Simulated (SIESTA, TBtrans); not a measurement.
# Green-function transport: 11 atomic layers of Si(001) between NiSi2(001) leads (relaxed at zero bias, lead layers held), part 2 of 3

Which level of theory is enough for the transmission of 11 atomic layers of Si(001) between NiSi2(001) leads (relaxed at zero bias, lead layers held)? The current runs along the third cell vector; the first and last atoms are layers of the leads.

SIESTA 5.4.2 and TBtrans 5.4.2; PBE, numerical atomic orbitals (DZP), PseudoDojo norm-conserving files converted to PSML; other levels are named step by step (the session's first sound run).

So far. Step 2 (Relaxation with the leads held): The path lists 3 of the run's 4 geometries; the energy of the last one is missing from the table. From the first geometry to the last the energy changes by -0.179 eV. Step 3 (Bulk run of the lead): SIESTA lists orbital radii in bohr. The longest on the lead's atoms, 6.84 bohr, is 3.62 Å, so two such orbitals overlap up to 7.24 Å; the nearest atoms of layers two apart are 12.39 Å apart.

**4. Self-consistent junction, 0 V, case PBE, DZP, periodic**

This step: PBE, numerical atomic orbitals (DZP), PseudoDojo norm-conserving files converted to PSML; periodic run of the junction (SIESTA 5.4.2).

System of this step: 11 atomic layers of Si(001) between NiSi2(001) leads as built, then relaxed. The cell holds 49 atoms: 12 Ni and 37 Si. Cell: a = 3.847 Å, b = 3.847 Å, c = 49.302 Å, α = 90.0°, β = 90.0°, γ = 90.0°. Regions: left electrode layer, 12 atoms (4 Ni and 8 Si); scattering region, 25 atoms (4 Ni and 21 Si); right electrode layer, 12 atoms (4 Ni and 8 Si). The structure's axis is c.

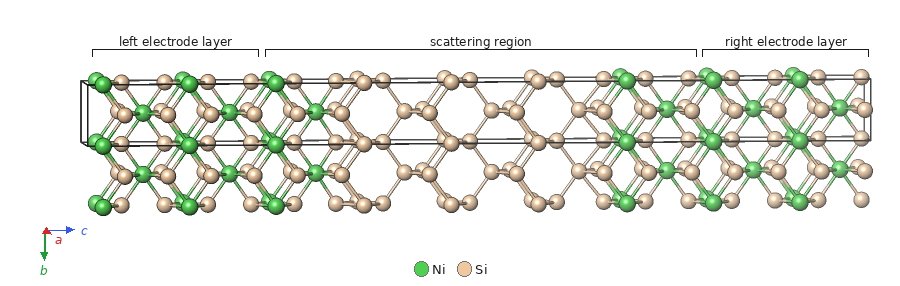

The cell of this step (nickel green, silicon light orange). 1×2×1 cells are drawn. Some periodic images of atoms are drawn too.

The junction runs as a periodic cell, and its Hamiltonian is saved for the transmission.

Contents of DEV.fdf:

```
SystemLabel DEV
NumberOfAtoms 49
NumberOfSpecies 2
%block ChemicalSpeciesLabel
  1 28 Ni
  2 14 Si
%endblock ChemicalSpeciesLabel
LatticeConstant 1.0 Ang
%block LatticeVectors
  3.846661 0.000000 0.000000
  0.000000 3.846661 0.000000
  0.000000 0.000000 49.302500
%endblock LatticeVectors
AtomicCoordinatesFormat Ang
%block AtomicCoordinatesAndAtomicSpecies
  0.000000 0.000000 0.680000 1
  1.923330 0.000000 2.040000 2
  0.000000 1.923330 2.040000 2
  1.923330 1.923330 3.400000 1
  1.923330 0.000000 4.760000 2
  0.000000 1.923330 4.760000 2
  0.000000 0.000000 6.120000 1
  1.923330 0.000000 7.480000 2
  0.000000 1.923330 7.480000 2
  1.923330 1.923330 8.840000 1
  1.923330 0.000000 10.200000 2
  0.000000 1.923330 10.200000 2
  -0.000000 -0.000000 11.561595 1
  1.923330 -0.000000 12.917131 2
  -0.000000 1.923330 12.916205 2
  1.923330 1.923330 14.277049 1
  1.923330 -0.000000 15.540870 2
  -0.000000 1.923330 15.706405 2
  -0.000000 -0.000000 17.103995 2
  1.923330 -0.000000 18.501908 2
  1.923330 1.923330 19.859767 2
  -0.000000 1.923330 21.226998 2
  -0.000000 -0.000000 22.598504 2
  1.923330 -0.000000 23.971226 2
  1.923330 1.923330 25.343949 2
  -0.000000 1.923330 26.715481 2
  -0.000000 -0.000000 28.082735 2
  1.923330 -0.000000 29.440658 2
  1.923330 1.923330 30.838615 2
  1.923330 -0.000000 32.401578 2
  -0.000000 1.923330 32.236163 2
  -0.000000 -0.000000 33.665018 1
  1.923330 -0.000000 35.024689 2
  -0.000000 1.923330 35.026041 2
  1.923330 1.923330 36.380208 1
  1.923330 -0.000000 37.735570 2
  -0.000000 1.923330 37.741864 2
  0.000000 0.000000 39.102500 1
  1.923330 0.000000 40.462500 2
  0.000000 1.923330 40.462500 2
  1.923330 1.923330 41.822500 1
  1.923330 0.000000 43.182500 2
  0.000000 1.923330 43.182500 2
  0.000000 0.000000 44.542500 1
  1.923330 0.000000 45.902500 2
  0.000000 1.923330 45.902500 2
  1.923330 1.923330 47.262500 1
  1.923330 0.000000 48.622500 2
  0.000000 1.923330 48.622500 2
%endblock AtomicCoordinatesAndAtomicSpecies
XC.Functional GGA
XC.Authors PBE
PAO.BasisSize DZP
PAO.EnergyShift 0.01 Ry
PAO.SplitNorm 0.15
Mesh.Cutoff 300 Ry
ElectronicTemperature 300 K
Spin non-polarized
MaxSCFIterations 200
SCF.MustConverge true
SCF.DM.Tolerance 0.0001
SCF.H.Tolerance 0.001 eV
SCF.Mixer.Method Pulay
SCF.Mixer.Weight 0.05
SCF.Mixer.History 10
WriteMullikenPop 1
%block kgrid.MonkhorstPack
  6 0 0 0.0
  0 6 0 0.0
  0 0 2 0.0
%endblock kgrid.MonkhorstPack
%block TS.Elecs
  Left
  Right
%endblock TS.Elecs
%block TS.Elec.Left
  HS ELEC.TSHS
  DM-init bulk
  chemical-potential Left
  semi-inf-direction -A3
  electrode-position 1
  bulk true
  Eta 0.0001 eV
  Out-of-core true
  tbt.Out-of-core false
%endblock TS.Elec.Left
%block TS.Elec.Right
  HS ELEC.TSHS
  DM-init bulk
  chemical-potential Right
  semi-inf-direction +A3
  electrode-position end -1
  bulk true
  Eta 0.0001 eV
  Out-of-core true
  tbt.Out-of-core false
%endblock TS.Elec.Right
%block TS.ChemPots
  Left
  Right
%endblock TS.ChemPots
%block TS.ChemPot.Left
  mu V/2
  contour.eq
    begin
      C-Left
      T-Left
    end
%endblock TS.ChemPot.Left
%block TS.Contour.C-Left
  part circle
  from -130.0 eV + V/2 to -10 kT + V/2
  points 40
  method g-legendre
%endblock TS.Contour.C-Left
%block TS.Contour.T-Left
  part tail
  from prev to inf
  points 10
  method g-fermi
%endblock TS.Contour.T-Left
%block TS.ChemPot.Right
  mu -V/2
  contour.eq
    begin
      C-Right
      T-Right
    end
%endblock TS.ChemPot.Right
%block TS.Contour.C-Right
  part circle
  from -130.0 eV - V/2 to -10 kT - V/2
  points 40
  method g-legendre
%endblock TS.Contour.C-Right
%block TS.Contour.T-Right
  part tail
  from prev to inf
  points 10
  method g-fermi
%endblock TS.Contour.T-Right
TS.Elecs.Neglect.Principal true
TS.Contours.Eq.Pole 2.5 eV
%block TS.Contours.nEq
  neq
%endblock TS.Contours.nEq
%block TS.Contour.nEq.neq
  part line
  from -|V|/2 - 5 kT to |V|/2 + 5 kT
  delta 0.02 eV
  method mid-rule
%endblock TS.Contour.nEq.neq
Diag.ParallelOverK true
SaveElectrostaticPotential true
DM.UseSaveDM true
SolutionMethod diagon
TS.HS.Save true
```

Command:

```bash
$ OMP_NUM_THREADS=1 mpirun -n 4 siesta DEV.fdf > periodic.scf0.out
```

Output:

```text
[set-up: chosen lines alone; mixer, timer, moment and ruler lines and repeats of a warning are left out throughout]
                           *  WELCOME TO SIESTA  *
reinit: Reading from file DEV.fdf
reinit: System Label: DEV
Semicore shell(s) with  8 electrons included in the valence for Ni
# WARNING: This information might be incomplete!
siesta: System type = bulk
initatomlists: Number of atoms, orbitals, and projectors:     49   709   882
redata: Spin configuration                          = none
redata: Mesh Cutoff                                 =   300.0000 Ry
redata: Max. number of SCF Iter                     =      200
Total number of electrons:   364.000000
siesta: k-grid: Number of k-points = 46
Attempting to read DM from file... Failed...
InitMesh: MESH = 48 x 48 x 540 = 1244160
InitMesh: Mesh cutoff (required, used) =   300.000   331.552 Ry
[...]
iscf     Eharris(eV)        E_KS(eV)     FreeEng(eV)     dDmax    Ef(eV) dHmax(eV)
   scf:    1   -56206.284624   -58147.372371   -58147.413620  1.710088 -2.808998176.129679
   scf:    2   165980.081725    12641.159800    12641.120908  1.540702 -4.468291**********
   scf:    3   -51330.574941   -58619.714468   -58619.752492  1.764482 -3.564562164.487895
   scf:    4   -59060.051544   -58927.491687   -58927.513046  0.274365 -3.300956 67.668469
   scf:    5   -59021.792109   -59020.264949   -59020.311843  0.154562 -3.559855 27.775216
   scf:    6   -58939.848701   -59003.201659   -59003.241145  0.050442 -3.603236 49.066917
   scf:    7   -59023.432329   -59026.125308   -59026.168624  0.059474 -3.721534 29.179826
   scf:    8   -59041.147455   -59038.780558   -59038.819175  0.035491 -3.772438  4.422292
   scf:    9   -59038.796599   -59039.376901   -59039.412140  0.018003 -3.803913  4.231907
   scf:   10   -59039.683903   -59039.600496   -59039.635541  0.005757 -3.804048  1.376670
   scf:   11   -59039.513863   -59039.657527   -59039.692868  0.013724 -3.797969  2.046142
   scf:   12   -59039.628771   -59039.798972   -59039.833185  0.021895 -3.800503  2.810935
   scf:   13   -59039.933918   -59039.885855   -59039.920176  0.002026 -3.799827  1.127787
   scf:   14   -59040.140276   -59040.020780   -59040.054578  0.026952 -3.801193  0.698324
   scf:   15   -59040.077025   -59040.052767   -59040.086415  0.012233 -3.802246  0.125361
   scf:   16   -59040.065905   -59040.060049   -59040.093550  0.007153 -3.803134  0.181272
   scf:   17   -59040.062856   -59040.061581   -59040.095022  0.001489 -3.803170  0.089727
   scf:   18   -59040.063192   -59040.062527   -59040.095983  0.001087 -3.802084  0.060522
   scf:   19   -59040.063130   -59040.062853   -59040.096287  0.000728 -3.801742  0.038846
   scf:   20   -59040.063157   -59040.063015   -59040.096435  0.000491 -3.801263  0.034965
   scf:   21   -59040.063205   -59040.063117   -59040.096521  0.000325 -3.801036  0.015308
   scf:   22   -59040.063217   -59040.063171   -59040.096558  0.000363 -3.800923  0.010044
   scf:   23   -59040.063222   -59040.063198   -59040.096581  0.000124 -3.800787  0.007794
   scf:   24   -59040.063252   -59040.063226   -59040.096606  0.000110 -3.800559  0.008161
   scf:   25   -59040.063254   -59040.063241   -59040.096624  0.000135 -3.800403  0.006015
   scf:   26   -59040.063265   -59040.063254   -59040.096644  0.000290 -3.800137  0.004562
   scf:   27   -59040.063260   -59040.063257   -59040.096648  0.000023 -3.800083  0.005904
   scf:   28   -59040.063259   -59040.063259   -59040.096651  0.000112 -3.799991  0.003862
   scf:   29   -59040.063269   -59040.063264   -59040.096656  0.000123 -3.799897  0.001961
   scf:   30   -59040.063265   -59040.063265   -59040.096658  0.000051 -3.799836  0.001522
   scf:   31   -59040.063265   -59040.063265   -59040.096659  0.000063 -3.799778  0.000901
SCF Convergence by DM+H criterion
max |DM_out - DM_in|         :     0.0000627807
max |H_out - H_in|      (eV) :     0.0009010771
SCF cycle converged after 31 iterations
[...]
siesta: E_KS(eV) =           -59040.0633
[...]
Max    0.670884    constrained
[...]
siesta: Final energy (eV):
siesta:  Band Struct. =   -9925.998308
siesta:       Kinetic =   27392.113136
siesta:       Hartree =  155049.654288
siesta:         Edftu =       0.000000
siesta:       Eso     =       0.000000
siesta:    Ext. field =       0.000000
siesta:         Exch. =   -8023.770390
siesta:         Corr. =    -564.875497
siesta:     Bulk bias =       0.000000
siesta:   Exch.-corr. =   -8588.645887
siesta:  Ion-electron = -338490.948805
siesta:       Ion-ion =  105597.764003
siesta:       Ekinion =       0.000000
siesta: D3 dispersion =       0.000000
siesta:         Total =  -59040.063265
siesta:         Fermi =      -3.799778
[...]
WARNING: BASIS_ENTHALPY and BASIS_HARRIS_ENTHALPY files are deprecated. They will be removed in future releases.
[...]
Job completed
Job completed
```

Wall time 16 min (4 MPI ranks of Arm Neoverse N1, shared host); peak memory 2.1 GiB.

Numbers from this step:

```
free energy  : -59040.0967 eV
Fermi energy : -3.800 eV
orbitals     : 709
lead step    : 0.002402 eV
```

This run is periodic; the leads' self-energies come in only at the next step. Counted from each run's Fermi level, the end layer's on-site energies lie 0.0024 eV from those of the bulk electrode, a small step on average. The largest force on an atom between the electrode layers is 0.67 eV/Å.

**5. Transmission at zero bias, case PBE, DZP, periodic**

This step: PBE, numerical atomic orbitals (DZP), PseudoDojo norm-conserving files converted to PSML; Hamiltonian of the periodic cell between leads' self-energies (TBtrans 5.4.2).

T(E) comes from the Green function of the saved Hamiltonian with both leads attached, energy by energy.

Contents of TBT.fdf:

```
TS.Voltage 0 eV
TBT.HS DEV.TSHS
%block TBT.k
  8 0 0 0.0
  0 8 0 0.0
  0 0 1 0.0
%endblock TBT.k
%block TBT.Contour.line
  from -1.02 eV to 1.02 eV
  delta 0.04 eV
  method mid-rule
%endblock TBT.Contour.line
TBT.T.Bulk true
TBT.DOS.Gf true
TBT.T.Eig 3
TBT.Elecs.Eta 0.0001 eV
%include DEV.fdf
```

Command:

```bash
$ OMP_NUM_THREADS=1 mpirun -n 4 tbtrans TBT.fdf > periodic.tbt0.out
```

Output:

```text
[set-up: chosen lines alone; mixer, timer, moment and ruler lines and repeats of a warning are left out throughout]
                           *  WELCOME TO TBtrans  *
reinit: Reading from file TBT.fdf
reinit: System Label: DEV
tbt: Number of transport k-points = 34
tbt: Electronic temperature (reference)             =  300.0000 K
tbt: No applied bias
tbt:           >> Electrodes <<
tbt: >> Left
tbt:   Chemical shift                               =    0.000000 eV
tbt:   Electronic temperature                       =  300.000000 K
tbt:   Electrode self-energy imaginary Eta          =  0.1000E-03 eV
tbt: >> Right
tbt:   Chemical shift                               =    0.000000 eV
tbt:   Electronic temperature                       =  300.000000 K
tbt:   Electrode self-energy imaginary Eta          =  0.1000E-03 eV
ts:              >> TBtrans contour <<
 Left principal cell is perfect!
 Right principal cell is perfect!
Region (25): [A]-device
  [ 13 -- 37 ]
  [ 1 -- 12 ]
  [ 13 -- 19 ]
  [ 38 -- 49 ]
Region (4): [TRI] device region
tbt: [memory] sum of electrode and sparse: 26.909 MB
tbt: Estimated file size of DEV.TBT.nc: 4.738 MB
[...]
Currents (ensure entire Fermi function window):
Left -> Right, V [V] / I [A]:  0.00000     V /  0.00000     A
Left -> Right, V [V] / P [W]:  0.00000     V /  0.00000     W
```

The job ended after 5.6 min (4 MPI ranks; peak memory 0.3 GiB).

This step gave:

| Quantity | Value |
| --- | --- |
| transmission at the Fermi level | 0.02656 |
| open channels of the lead | 0.8278 |
| conductance | 0.03342 G₀ |
| conductance per area | 1.75e13 S/m² |

One spin. Transmission against energy, zero at the Fermi level:

```csv
energy (eV),transmission
-1.000,0.233
-0.920,0.208
-0.800,0.119
-0.720,0.0819
-0.600,0.0557
-0.520,0.0422
-0.400,0.0295
-0.320,0.0155
-0.200,0.0174
-0.120,0.0204
0.000,0.0266
0.040,0.0627
0.120,0.0161
0.200,0.0235
0.320,0.0665
0.400,0.0660
0.480,0.0861
0.600,0.0993
0.720,0.110
0.800,0.198
0.840,0.273
0.880,0.207
1.000,0.191
```

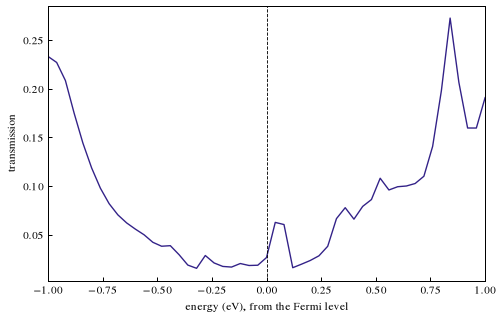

Transmission, plotted against energy.

At the mean Fermi level; k in fractions of b1, b2. Transmission by k:

| k1 | k2 | weight | t |
| --- | --- | --- | --- |
| -0.375 | 0 | 0.03125 | 4.10e-12 |
| -0.25 | 0 | 0.03125 | 6.67e-4 |
| -0.125 | 0 | 0.03125 | 0.07755 |
| 0 | 0 | 0.01562 | 0.1382 |
| 0.5 | 0 | 0.01562 | 2.16e-12 |
| -0.375 | 0.125 | 0.03125 | 9.08e-12 |
| -0.25 | 0.125 | 0.03125 | 1.36e-4 |
| -0.125 | 0.125 | 0.03125 | 0.02835 |
| 0 | 0.125 | 0.03125 | 0.07761 |
| 0.125 | 0.125 | 0.03125 | 0.02835 |
| 0.25 | 0.125 | 0.03125 | 1.36e-4 |
| 0.375 | 0.125 | 0.03125 | 9.08e-12 |
| 0.5 | 0.125 | 0.03125 | 3.00e-10 |
| -0.375 | 0.25 | 0.03125 | 0.008865 |
| -0.25 | 0.25 | 0.03125 | 0.003639 |
| -0.125 | 0.25 | 0.03125 | 1.92e-5 |
| 0 | 0.25 | 0.03125 | 6.76e-4 |
| 0.125 | 0.25 | 0.03125 | 1.92e-5 |
| 0.25 | 0.25 | 0.03125 | 0.003639 |
| 0.375 | 0.25 | 0.03125 | 0.008865 |
| 0.5 | 0.25 | 0.03125 | 2.30e-9 |
| -0.375 | 0.375 | 0.03125 | 0.1209 |
| -0.25 | 0.375 | 0.03125 | 0.008866 |
| -0.125 | 0.375 | 0.03125 | 5.35e-12 |
| 0 | 0.375 | 0.03125 | 5.69e-12 |
| 0.125 | 0.375 | 0.03125 | 5.35e-12 |
| 0.25 | 0.375 | 0.03125 | 0.008866 |
| 0.375 | 0.375 | 0.03125 | 0.1209 |
| 0.5 | 0.375 | 0.03125 | 0.101 |
| -0.375 | 0.5 | 0.03125 | 0.1013 |
| -0.25 | 0.5 | 0.03125 | 1.94e-9 |
| -0.125 | 0.5 | 0.03125 | 3.07e-10 |
| 0 | 0.5 | 0.01562 | 1.46e-12 |
| 0.5 | 0.5 | 0.01562 | 0.1609 |

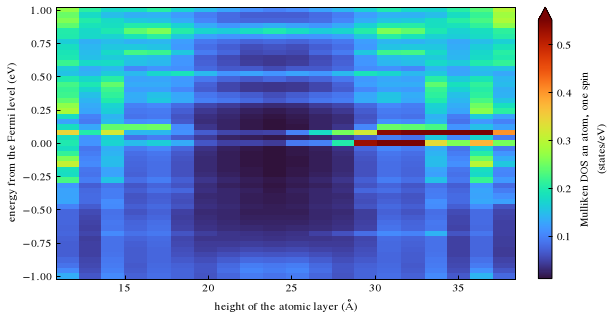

Mulliken DOS an atom, one spin over height of the atomic layer and energy from the Fermi level.

One spin. Table of open channels of the lead by energy, zero at the Fermi level:

```csv
energy (eV),open channels of the lead
-1.000,1.30
-0.920,0.921
-0.800,0.797
-0.720,0.797
-0.600,0.797
-0.520,0.734
-0.400,0.843
-0.320,1.08
-0.200,1.33
-0.120,1.39
0.000,0.828
0.120,0.953
0.200,1.14
0.320,1.33
0.400,1.33
0.480,1.33
0.600,1.76
0.720,1.64
0.800,1.89
0.880,2.14
1.000,2.20
```

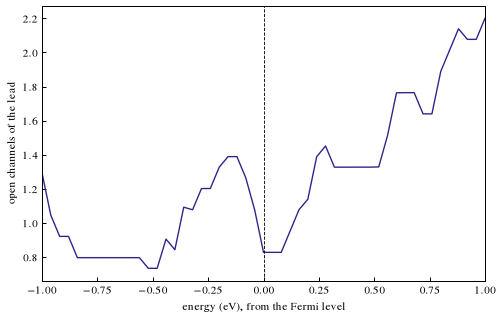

Open channels of the lead against energy.

The density of states, device has structure finer than the step of the table below, so its rows give means over 0.1 eV, whole bins alone (the curve runs from -1 to 1 eV). Peaks (eV: height): 0.00: 5.75, 0.08: 8.67, 0.84: 5.00.

One spin; device region. The density of states, device by energy, zero at the Fermi level; means over each step:

```
energy (eV)  density of states, device (states/eV)
       -0.9                                   1.72
       -0.8                                   1.47
       -0.7                                   1.50
       -0.6                                   1.37
       -0.5                                   1.44
       -0.4                                   1.66
       -0.3                                   1.83
       -0.2                                   2.03
       -0.1                                   2.16
        0.0                                   3.88
        0.1                                   4.84
        0.2                                   2.31
        0.3                                   3.08
        0.4                                   3.26
        0.5                                   3.32
        0.6                                   3.21
        0.7                                   3.43
        0.8                                   4.06
        0.9                                   4.30
```

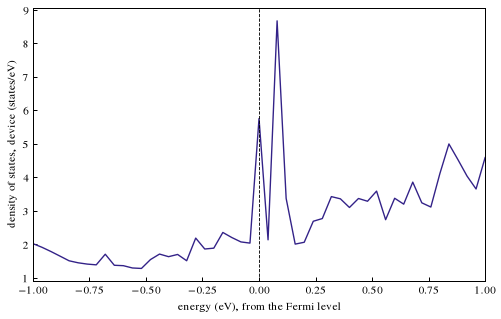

Density of states, device against energy.

The eigenchannel transmission by energy, zero at the Fermi level:

```csv
energy (eV),channel 1,channel 2,channel 3
-1.000,0.146,0.0561,0.0313
-0.920,0.141,0.0398,0.0273
-0.800,0.0734,0.0259,0.0193
-0.720,0.0468,0.0211,0.0140
-0.600,0.0322,0.0163,0.00722
-0.520,0.0297,0.00873,0.00384
-0.400,0.0224,0.00533,0.00171
-0.320,0.0103,0.00406,0.00111
-0.200,0.0141,0.00294,4.1e-4
-0.120,0.0171,0.00310,1.7e-4
0.000,0.0230,0.00296,5.8e-4
0.120,0.0128,0.00282,4.6e-4
0.200,0.0191,0.00401,4.0e-4
0.320,0.0597,0.00647,3.4e-4
0.400,0.0592,0.00662,1.8e-4
0.480,0.0752,0.0103,6.0e-4
0.600,0.0837,0.0154,2.3e-4
0.720,0.0936,0.0163,2.0e-4
0.800,0.168,0.0294,2.4e-4
0.880,0.171,0.0351,4.9e-4
1.000,0.153,0.0373,7.3e-4
```

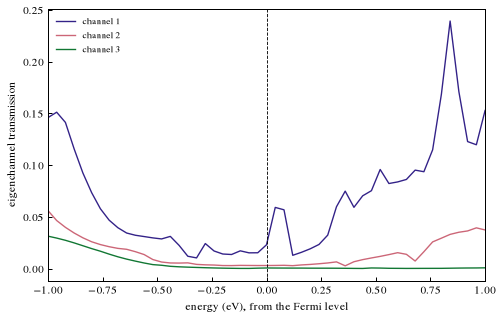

Eigenchannel transmission, plotted against energy.

The conductance is 0.0334 G0. That is a thermal mean; T at the Fermi level itself gives 0.0266 G0, and T(E) is not smooth near it. The largest eigenchannels at the Fermi level pass 0.023, 0.0030 and 5.8e-4 (means over the transverse mesh). By hand: With G0 = 2e²/h = 77.48 µS, G = 0.0334 × 77.48 µS = 2.59 µS, a resistance of 386 kΩ a cell. Per area that is a resistance of 0.0571 Ω µm². The largest transmission lies at k = (0.50, 0.50), 0.16.

(Part 2 of 3 ends here.)

[Logs are printed without paths, hosts, clocks, repeated set-up lines and the standing remarks that a program may print on its own settings, such as how far it seeks lower states.]

[Hosts, paths, dates, database ids (printed as entryN), source tags and the programs' standing remarks are cut or masked in the printed files.]

[The hand estimate by Mott's formula is printed only where it lies within 25 % of the full integral.]
